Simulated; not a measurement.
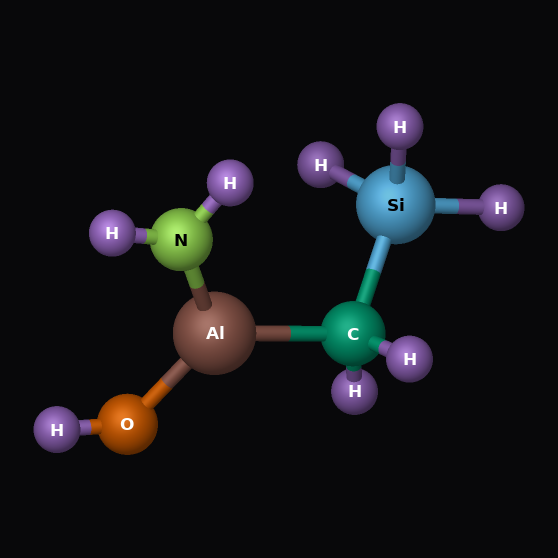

The picture shows a molecular structure as a ball-and-stick model. Every bond is drawn as one stick, whatever its order.

Computed geometry: PBE0-D4/def2-TZVP optimisation.

Which formula does it have?

Answer. CH8AlNOSi, 13 atoms: 1 carbon, 8 hydrogen, 1 aluminium, 1 nitrogen, 1 oxygen and 1 silicon.

Count the bonded pairs by element.

Answer. 3 Si–H, 2 N–H, 2 C–H, 1 Al–N, 1 Al–O, 1 C–Al, 1 C–Si, 1 O–H.

Give a SMILES string for it.

Answer. [NH2][Al]([OH])[CH2][SiH3]

What is the point group of this geometry?

Answer. C1.

The parts below concern this one geometry. Atoms keep their numbers from picture to picture.

Electronic properties

Properties computed with RKS HSE06 (plane-wave form)-D4/def2-TZVPP.

Estimate the LUMO energy (Kohn–Sham orbital).

Answer. −0.47 eV.

Estimate the dispersion correction.

Answer. −20.9 kJ/mol.

Estimate the HOMO energy (Kohn–Sham orbital).

Answer. −6.99 eV.

Vibrations

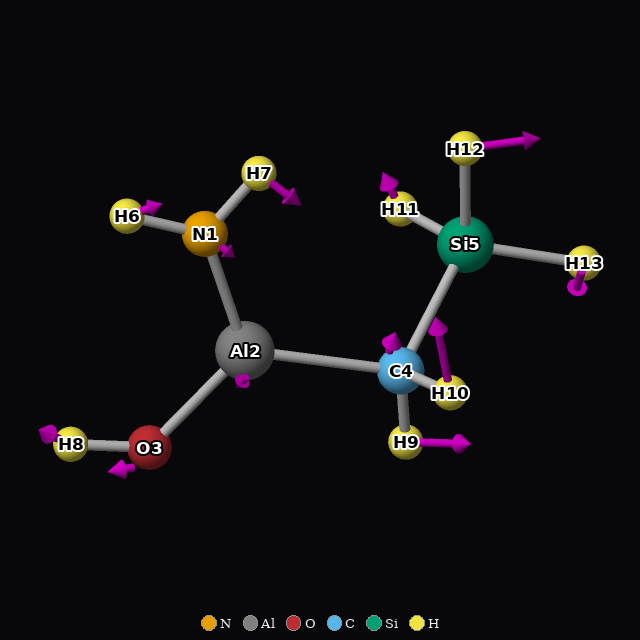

The arrows show one normal mode. Harmonic vibrations computed with RKS PBE0-D4/def2-TZVP at a stationary point of the same level.

Estimate its harmonic wavenumber.

Answer. 196 cm⁻¹; it is mode 4 of 33 counted from the lowest.

Charges

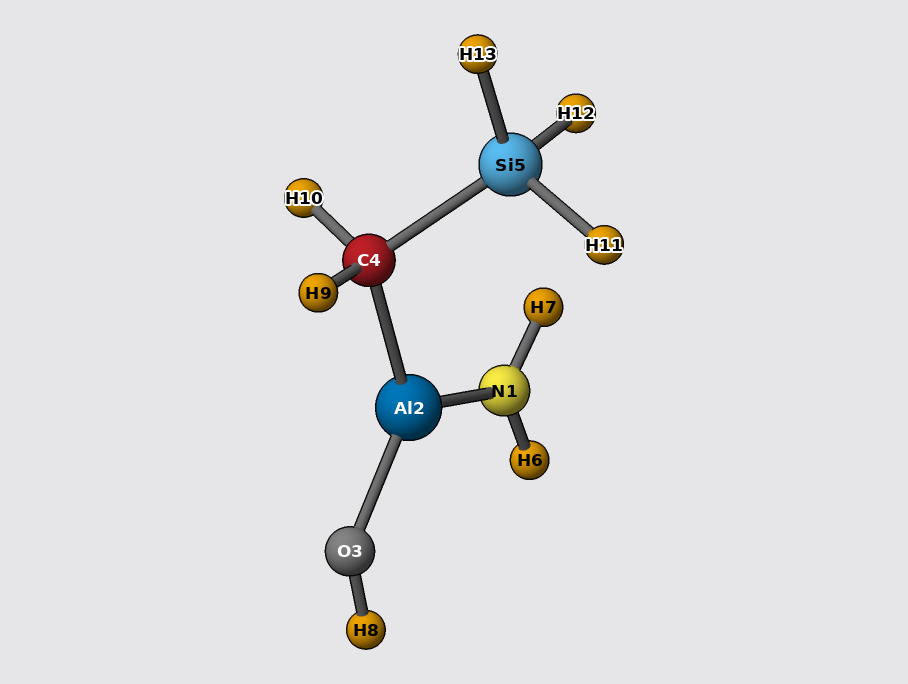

The questions are on Mulliken charges. Properties computed with RKS B3LYP-D4/def2-TZVPP.

List the Mulliken charges.

```csv
atom,value (e)
N1,−0.42
Al2,0.60
O3,−0.41
C4,−0.39
Si5,0.24
H6,0.12
H7,0.13
H8,0.16
H9,0.11
H10,0.09
H11,−0.08
H12,−0.09
H13,−0.08
```

Mulliken values depend strongly on the basis set and can even reverse the polarity of a bond.

Time and hardware: 4 timed runs behind this (inputs of 13 atoms) needed 4.6 s to 3.4 min of wall time each, on 4 threads of Arm Neoverse V1. Among them: B3LYP-D4/def2-TZVPP single point, 6.5 s; PBE0-D4/def2-TZVP relaxation, 36 s; PBE0-D4/def2-TZVP vibrational analysis, 3.4 min. The times give a sense of scale, and aren't a controlled comparison. The hosts were shared, and the program was a development build.
